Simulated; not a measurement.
# Wannier-function calculation, with input and output: CdSiN$_{2}$

The run: Wannier-function calculation of CdSiN$_{2}$ (P-4m2, 4 atoms in the cell). Method and program: DFT, PBE, plane waves, PAW, no spin polarisation.

The structure was built on a prototype by a generator; it need not be a known phase. The geometry comes from this level: r2SCAN. It belongs to a series of runs on one base structure; here: loose tolerance.

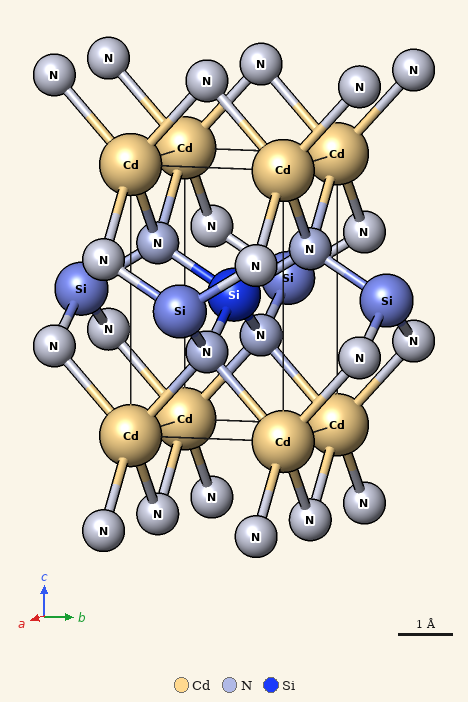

Fig. 1: The structure as given in the input (ball-and-stick view of the cell of the calculation, seen slightly off an axis; neighbours outside the cell are drawn fainter). An atom can appear more than once, as a periodic image. Near neighbours in the periodic cell (some may lie outside the picture): Cd has 4 N at 2.23 Å; N has 2 Cd at 2.23 Å and 2 Si at 1.77 Å; Si has 4 N at 1.77 Å.

**Summary**

- outcome: converged
- space group (tolerance 0.01 Å): P-4m2 (115)
- electrons treated: 34
- free energy: −9659.6809 eV
- total spread of the Wannier functions: 13.003 Å²
- Fermi energy: 11.702 eV
- gap on the k-point mesh: 1.16 eV
- hardware: 4 threads of Intel Xeon (Sapphire Rapids), 32 GiB of memory available, shared host
- wall time: 2.1 s (CPU time 7 s)
- peak memory: 0.38 GiB

**Remarks**

Settings chosen away from the usual ones: loose tolerance.

**Input**
```yaml
crystal:
  lattice:
    - [3.0339884436, 0.0, 0.0]
    - [0.0, 3.0339884436, 0.0]
    - [0.0, 0.0, 5.1102333252]
  atoms:
    - { symbol: Cd, position: [0.0, 0.0, 0.0] }
    - { symbol: "N", position: [0.0, 0.5, 0.3197391377] }
    - { symbol: Si, position: [0.5, 0.5, 0.5] }
    - { symbol: "N", position: [0.5, 0.0, 0.6802608623] }
kpoints:
  mp_grid: { grid: [6, 6, 4] }
  band_path:
    path:
      - [[0.0, 0.0, 0.0], [-4.319766042815e-51, 0.5, 3.600620062877e-68], [0.5, 0.5, -4.490093736497e-34], [0.0, 0.0, 0.0], [-2.403422111729e-51, 4.451314035931e-85, 0.5], [-1.601570100238e-50, 0.5, 0.5], [0.5, 0.5, 0.5], [-2.403422111729e-51, 4.451314035931e-85, 0.5]]
      - [[-4.319766042815e-51, 0.5, 3.600620062877e-68], [-1.601570100238e-50, 0.5, 0.5]]
      - [[0.5, 0.5, -4.490093736497e-34], [0.5, 0.5, 0.5]]
    npoints: 10
hamiltonian:
  xc: pbe
scf:
  occupations: { method: fixed }
  n_extra_bands: 6
output:
  forces: false
  stress: false
  eigenvalues: true
  wannier:
    kmesh: [6, 6, 4]
    projections: [{ species: "N", l: p, shell: 2 }]
    minimise: true
    write_hr: true
    conv_tol: 0.001
    max_iter: 1000
  write_density: true
  write_potential: true
  elf: true
  volumetric_format: npy
```

**File wannier.win**
```
! dft wannier90 interface
! projections by site (counted from 0) and shell: 1 2P, 3 2P
! states of the run's bands (counted from 1): combinations of 7-17
! their least projectability: 0.6020
num_bands = 6
num_wann  = 6
num_iter  = 2000
conv_tol = 1e-3
conv_window = 5
guiding_centres = true
write_hr = true

begin unit_cell_cart
Ang
             3.0339884436                      0.0                      0.0
                      0.0             3.0339884436                      0.0
                      0.0                      0.0             5.1102333252
end unit_cell_cart

begin atoms_frac
Cd                       0.0                      0.0                      0.0
N                        0.0                      0.5             0.3197391377
Si                       0.5                      0.5                      0.5
N                        0.5                      0.0             0.6802608623
end atoms_frac

mp_grid = 6 6 4
```

Launch command:
```bash
dft run input.yaml --threads 4 --pin off --max-ram 3686MiB --backend cpu --events-out ev --progress --plain --runs-dir out
```

**Log**
```
scf.n_extra_bands = 6 over 17 filled bands (N_el = 34.0): the run solves 23 bands
Engine: dft, x86_64-unknown-linux-gnu
Pseudopotentials: kind: paw
Pseudopotential: Cd, paw, valence charge 20, recommended cutoff 420 eV (normal), Cd.paw
Pseudopotential: N, paw, valence charge 5, recommended cutoff 420 eV (normal), N.paw
Pseudopotential: Si, paw, valence charge 4, recommended cutoff 420 eV (normal), Si.paw
Functional definition: PBE
  parameter kappa = 0.804
  parameter beta = 0.06672455060314922
  exchange = pbe_x(kappa = kappa, mu = beta*pi^2/3)
  correlation = pbe_c(beta = beta)
Crystal: 4 atoms, lattice volume = 47.040 Å³
Basis set: ecut = 420 eV, 913 PW (Γ)
Bands: 23, of which v1, the nominal top of the filled ones, is band 17 counted from 1 (16 counted from 0)
Symmetry: 8 space group operations
Space group: P-4m2 (ITA 115), of the structure as read, at distance tolerance 3.6e-5 Å
k-points: 30 of 144 (time reversal used)
Non-local potential: Cd, projectors of the file, l = 0: 3, l = 1: 2, l = 2: 2, l = 3: 1
Non-local potential: N, projectors of the file, l = 0: 2, l = 1: 2, l = 2: 1
Non-local potential: Si, projectors of the file, l = 0: 2, l = 1: 2, l = 2: 2
PAW form: soft (Blöchl's): semilocal exchange-correlation on the pseudo side does not see the compensation charge
PAW one-centre angular grid: Cd, 590 points (default); XC on 64 Gauss nodes
PAW one-centre angular grid: N, 110 points (default); XC on 64 Gauss nodes
PAW one-centre angular grid: Si, 110 points (default); XC on 64 Gauss nodes
Initial density: superposition of atomic densities (neutral atoms: chi_scale 0, normalization atom), corrected by the library's trained network
Initial wavefunctions: pseudopotential atomic-orbital guess
Functional: x = pbe(κ = 0.804, μ = 0.2195149727645171), c = pbe(β = 0.06672455060314922)
SCF iter   1: F=—  HF=-9659.679901 eV  |F-HF|=—  |Δ(HF+E_count)|=         —  Δρ=2.33e-3  dr2=1.26e-3  ethr=1.77e-3  ⟨swp⟩=4.8  Hψ=2904  notcnv=0  defer=117
preconditioner: auto → none  [insulator: Δε(μ)=1.157 eV  Ē_g=14.155 eV  n_scr=16 (ndim 8)  ℏωp=27.6 eV  f_vac=0.000  ε∞_Penn≈4.8]
SCF iter   2: F=—  HF=-9659.680716 eV  |F-HF|=—  |Δ(HF+E_count)|=   8.16e-4  Δρ=1.13e-3  dr2=2.75e-4  ethr=3.71e-6  ⟨swp⟩=2.0  Hψ=1320  notcnv=0  defer=120
SCF iter   3: F=—  HF=-9659.680870 eV  |F-HF|=—  |Δ(HF+E_count)|=   1.54e-4  Δρ=4.04e-4  dr2=5.45e-5  ethr=8.10e-7  ⟨swp⟩=2.0  Hψ=968  notcnv=0  defer=120
SCF iter   4: F=—  HF=-9659.680873 eV  |F-HF|=—  |Δ(HF+E_count)|=   2.70e-6  Δρ=9.38e-5  dr2=2.82e-6  ethr=1.60e-7  ⟨swp⟩=2.0  Hψ=960  notcnv=0  defer=74
SCF iter   5: F=—  HF=-9659.680873 eV  |F-HF|=—  |Δ(HF+E_count)|=   1.40e-7  Δρ=3.94e-5  dr2=6.40e-7  ethr=8.29e-9  ⟨swp⟩=2.2  Hψ=1049  notcnv=0  defer=74
SCF iter   6: F=—  HF=-9659.680874 eV  |F-HF|=—  |Δ(HF+E_count)|=   2.40e-7  Δρ=1.59e-5  dr2=1.24e-7  ethr=1.88e-9  ⟨swp⟩=2.0  Hψ=996  notcnv=0  defer=83
SCF iter   7: F=-9659.680874 eV  HF=-9659.680874 eV  |F-HF|=6.53e-9  |Δ(HF+E_count)|=   1.45e-8  Δρ=4.89e-6  dr2=1.57e-8  ethr=2.94e-10  ⟨swp⟩=7.0  Hψ=2382  notcnv=0
SCF 1 converged in 7 iterations: F = -9659.680874 eV  dr2 = 1.57e-8
  greatest PAW one-centre occupation: 1.000 electrons in one spin orbital (limit 2), on the Cd atom at site 0 (counted from 0), in its partial waves of l = 0
NSCF: frozen V_eff on 93 k-points
NSCF: frozen V_eff on 33 k-points
the Wannier pass solved 33 of the 144 points of its mesh, and has the states at the others by symmetry: states obtained by the crystal's operations at points that were solved too leave a residual of 3.46e-13 eV (read by the count's bands and the next), within 6.67e-6 eV
SCF converged after 7 iterations
Free energy (F): -9659.680874 eV
Harris-Foulkes:  -9659.680874 eV  (|F-HF|=6.53e-9)
Internal energy: -9659.680874 eV  (E = F + TS)
E sigma→0 (E₀):  -9659.680874 eV
Fermi energy:    11.702256 eV
--- Per-component energies (eV) ---
  E_band       = -361.587425
  E_kinetic    = 815.648461
  E_local      = -3873.549515  (includes V_loc(G=0)·N_el)
  E_nonlocal   = 148.678680
  E_hartree    = 1776.616049
  E_xc         = -354.681853
  E_vxc        = -424.811994  (∫ρ·V_xc dr)
  E_paw        = -4850.815798  (= ΣΔE_a)
  E_vpaw       = -580.788657  (= ΣTr[D̂ρ^β])
  E_aug_tail   = 0.000208  (compensation charges beyond the density's cutoff)
  E_ewald      = -3321.577106
  E_smearing   = -0.000000  (= −TS)
  E_closure    = 0.000000  (closes the sum)
  Σ components = -9659.680874   (vs F -9659.680874, Δ=0.00e0)
--- Band table (eV; the first three rows and the last of 30) ---
  k-point 0: bands = ["-89.9013", "-51.0268", "-51.0268", "-50.8662", "-5.2766", "-2.2928", "3.1660", "3.4894", "4.0600", "4.0600", "4.4283", "5.2661", "7.7597", "7.7597", "9.2032", "11.6683", "11.6683", "12.8578", "16.0679", "18.0103", "22.4860", "22.7189", "22.7728"]
  k-point 1: bands = ["-89.9013", "-51.0268", "-51.0268", "-50.8662", "-5.1803", "-2.4923", "2.9418", "3.5741", "4.0225", "4.0225", "4.4284", "5.9080", "7.9279", "7.9279", "8.6302", "11.4552", "11.4552", "13.7461", "15.8921", "17.4562", "20.6673", "23.0978", "23.0978"]
  k-point 2: bands = ["-89.9013", "-51.0268", "-51.0268", "-50.8662", "-5.0711", "-2.7010", "2.8145", "3.6043", "3.9865", "3.9865", "4.4286", "6.7905", "7.8475", "8.1119", "8.1119", "11.2278", "11.2278", "15.3436", "15.7601", "15.9213", "19.9134", "23.4888", "23.4888"]
  k-point 29: bands = ["-89.8982", "-51.0541", "-51.0541", "-50.8611", "-2.3371", "-2.3371", "3.0764", "3.1281", "3.9936", "3.9936", "4.1175", "4.7178", "7.1187", "7.4878", "8.3078", "8.3078", "9.8824", "17.2676", "17.2676", "19.1779", "19.1779", "20.1631", "20.5039"]
Wannier search: line search 1 of at most 1000: gauge-dependent spread (as the search counts it) 0.3415269 Å², largest recent change 1.2e-1 Å² and fall left 1.5e-4 Å² against conv_tol 1.0e-3 Å², 0 stops escaped
```

**File v_z.tsv**
```
# z_ang	v_es[eV]	v_tot[eV]
# format = dft-planar-average/11
# xc	pbe
# density_cutoff_ev	1680
# datasets	Cd=:simpson_from_first_knot:soft	N=:simpson_from_first_knot:soft	Si=:simpson_from_first_knot:soft
# lattice	3.033988444	0.000000000	0.000000000
# lattice	0.000000000	3.033988444	0.000000000
# lattice	0.000000000	0.000000000	5.110233325
# sites	4
# site	48	0.000000000	0.000000000	0.000000000
# site	7	0.000000000	1.516994222	1.633941597
# site	14	1.516994222	1.516994222	2.555116663
# site	7	1.516994222	0.000000000	3.476291728
0.000000	3.409324e0	-9.245505e0
0.141951	3.708600e0	-8.786594e0
0.283902	4.545298e0	-7.519179e0
0.425853	5.765979e0	-5.700133e0
0.567804	7.259247e0	-3.576193e0
0.709755	8.900224e0	-1.379439e0
0.851706	1.045974e1	5.045018e-1
0.993656	1.118013e1	1.200089e0
1.135607	1.050471e1	1.863157e-1
1.277558	8.877538e0	-1.906763e0
1.419509	7.031188e0	-4.189972e0
1.561460	5.496638e0	-6.051175e0
1.703411	4.508937e0	-7.230421e0
1.845362	3.826318e0	-7.932170e0
1.987313	3.226440e0	-8.491846e0
2.129264	2.718194e0	-9.027497e0
2.271215	2.194510e0	-9.541972e0
2.413166	1.570190e0	-1.012296e1
2.555117	1.218792e0	-1.044963e1
2.697068	1.570190e0	-1.012296e1
2.839019	2.194510e0	-9.541972e0
2.980969	2.718194e0	-9.027497e0
3.122920	3.226440e0	-8.491846e0
3.264871	3.826318e0	-7.932170e0
3.406822	4.508937e0	-7.230421e0
3.548773	5.496638e0	-6.051175e0
3.690724	7.031188e0	-4.189972e0
3.832675	8.877538e0	-1.906763e0
3.974626	1.050471e1	1.863157e-1
4.116577	1.118013e1	1.200089e0
4.258528	1.045974e1	5.045018e-1
4.400479	8.900224e0	-1.379439e0
4.542430	7.259247e0	-3.576193e0
4.684381	5.765979e0	-5.700133e0
4.826331	4.545298e0	-7.519179e0
4.968282	3.708600e0	-8.786594e0
```

**File wannier.spreads.toml**
```
omega_i_ang2 = 12.713339318987394
omega_d_ang2 = 0.02991324761623202
omega_od_ang2 = 0.2595877222536174
omega_total_ang2 = 13.002840288857243
least_projectability = 0.6019802875704501
b_vectors_match_mmn = true
n_iter = 12
converged = true
rejected_fitted_steps = 0

[[wannier]]
r = [1.6758098002616628, 0.00000002483075847936935, 3.6734058971827572]
spread = 2.1298502562240067

[[wannier]]
r = [0.000000026149415625553583, 1.6758098092589773, 1.436827434116848]
spread = 2.1298502716586123

[[wannier]]
r = [1.3581786374106857, -0.000000021604379188514238, 3.6734059154687317]
spread = 2.1298503548175614

[[wannier]]
r = [-0.00000003051026946732103, 1.3581786337745962, 1.4368274058606296]
spread = 2.129850361598317

[[wannier]]
r = [0.0000000167027536157797, 1.5169942219207124, 1.6964192054868317]
spread = 2.2417195216410883

[[wannier]]
r = [1.5169942210057457, -0.000000003627039996755602, 3.4138141192960374]
spread = 2.2417195229175473

[[curvature_check]]
after_line_search = 6
omega_tilde_before_ang2 = 0.34131382131268817
krylov_steps = 27
lowest_ritz_value_ang2 = -0.1037053675044065
residual_ang2 = 4.460705386729538e-17
settled = true
first_negative_step = 3
curvature_along_ang2 = -0.10370536749789513
angle_rad = 0.9105291884265306
omega_tilde_after_ang2 = 0.29437206289856716
outcome = "escaped"

[[curvature_check]]
after_line_search = 12
omega_tilde_before_ang2 = 0.28950096986984947
krylov_steps = 24
lowest_ritz_value_ang2 = 0.10364096492465327
residual_ang2 = 6.252074119378799e-10
settled = true
outcome = "no-negative-curvature"
```

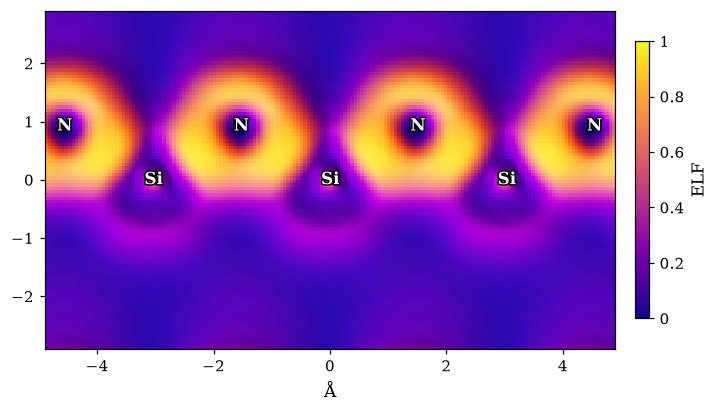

Fig. 2: ELF on the (100) plane of the conventional cell. Atoms in the plane: Si and N. The fields are those of the smooth PAW valence density.

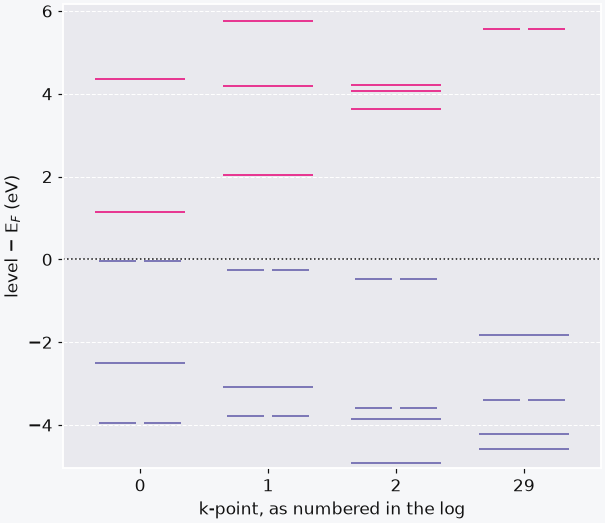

Fig. 3: Kohn–Sham levels near the Fermi level (dotted) at the few k-points that the log prints; levels within 0.02 eV of each other stand side by side. Among these points the highest filled and lowest empty levels are 1.19 eV apart; the gap on the full mesh, 1.16 eV, has an edge at a point that isn't printed.
